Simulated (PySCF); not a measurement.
## Run report: SiH3Cl, single-point calculation

The run: single-point calculation of SiH3Cl, multiplicity 3, SMILES [SiH3]Cl. Method and program: M06-L/aug-cc-pVDZ, UKS (PySCF 2.14.0).

The geometry is that of the parent species in another charge or spin state. The geometry comes from this level: PBE0-D4/def2-TZVP.

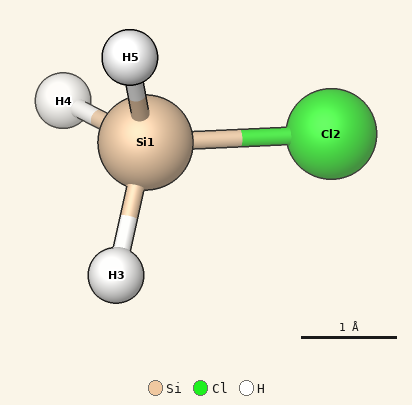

Figure 1. The input geometry (ball-and-stick view, seen at a tilt; atoms are numbered from 1 in the order of the input). Bond lengths as drawn: Cl–Si 2.05 Å and H–Si 1.48 Å.

### Results in brief

- outcome: converged
- total energy: −751.270634 hartree
- basis functions: 81
- ⟨S²⟩: 2.004
- dipole moment: 1.61 D
- hardware: 1 thread of Arm Neoverse V2, 24 GiB of memory available, shared host
- wall time: 1.7 min
- peak memory: 0.69 GiB

### Remarks

Further notes kept with the run: occupied level above an empty one.

### The input (job.py)
```python
from pyscf import gto, dft

molecule = gto.M(
    atom='''
Si    -0.211649     0.035149    -0.058393
Cl     3.473884    -0.970374     0.623421
H     -1.796941    -0.922753     2.039203
H     -1.010437    -1.106813    -2.484801
H     -0.360560     2.825896    -0.197854
''',
    basis='aug-cc-pvdz',
    unit='bohr',
    verbose=3,
    max_memory=1860,
    spin=2,
)

myscf = dft.UKS(molecule, xc='m06-l')
myscf.conv_tol = 1e-10
myscf.grids.level = 5
myscf.kernel()
if not myscf.converged:
    myscf = myscf.newton().run(myscf.mo_coeff, myscf.mo_occ)

e_final = myscf.e_tot
print('E = %.10f Eh' % e_final)
```

Launch command:
```bash
OMP_NUM_THREADS=1 python job.py
```

### Output
```
WARN: HOMO -0.0501877704912692 >= LUMO -0.341215408375834

WARN: HOMO -0.0614929429903106 >= LUMO -0.304112467224478

WARN: HOMO -0.0597311728837022 >= LUMO -0.307307016473446

WARN: HOMO -0.0579530449062005 >= LUMO -0.310651992352928

WARN: HOMO -0.0588709023277323 >= LUMO -0.308337296957963

WARN: HOMO -0.0593298320677973 >= LUMO -0.309360133507393

WARN: HOMO -0.059481715090139 >= LUMO -0.310568846956196

WARN: HOMO -0.058820983779702 >= LUMO -0.310119001044162

WARN: HOMO -0.0589167283342467 >= LUMO -0.310277755151486

WARN: HOMO -0.0592517325252233 >= LUMO -0.310472379323022

WARN: HOMO -0.0592102642822914 >= LUMO -0.310678028966349

WARN: HOMO -0.0593338525905414 >= LUMO -0.31049933172095

WARN: HOMO -0.0593875145443441 >= LUMO -0.310588642936338

WARN: HOMO -0.0594386993613982 >= LUMO -0.310834791483474

WARN: HOMO -0.0593553397155553 >= LUMO -0.310381089327503

WARN: HOMO -0.0590270577159959 >= LUMO -0.309916891408637

WARN: HOMO -0.05949805368425 >= LUMO -0.310501781425111

WARN: HOMO -0.0593327133407571 >= LUMO -0.310146001299206

WARN: HOMO -0.0588063173546973 >= LUMO -0.309879394237417

WARN: HOMO -0.0593499989822104 >= LUMO -0.310187856319311

WARN: HOMO -0.0594178541163988 >= LUMO -0.310281966554896

WARN: HOMO -0.0593980774220642 >= LUMO -0.310307338983354

WARN: HOMO -0.0594320749305495 >= LUMO -0.310307702772698

WARN: HOMO -0.0594216236560481 >= LUMO -0.310311271996275

WARN: HOMO -0.0594230435350882 >= LUMO -0.310316529119582

WARN: HOMO -0.0594223636442095 >= LUMO -0.310315114208351

WARN: HOMO -0.0594238304529715 >= LUMO -0.310316914101867

WARN: HOMO -0.0594237196872784 >= LUMO -0.310316867066159

WARN: HOMO -0.059423724170224 >= LUMO -0.310316901655318

WARN: HOMO -0.0594237425759023 >= LUMO -0.310316998836178

SCF not converged.
SCF energy = -751.27063384224 after 50 cycles  <S^2> = 2.0040436  2S+1 = 3.0026945

WARN: HOMO -0.059423819407461 >= LUMO -0.310311967386207

WARN: HOMO -0.05942369156154998 > LUMO -0.3103169230013951 was found in the canonicalized orbitals.

converged SCF energy = -751.270633971618  <S^2> = 2.0040436  2S+1 = 3.0026945
E = -751.2706339716 Eh
```
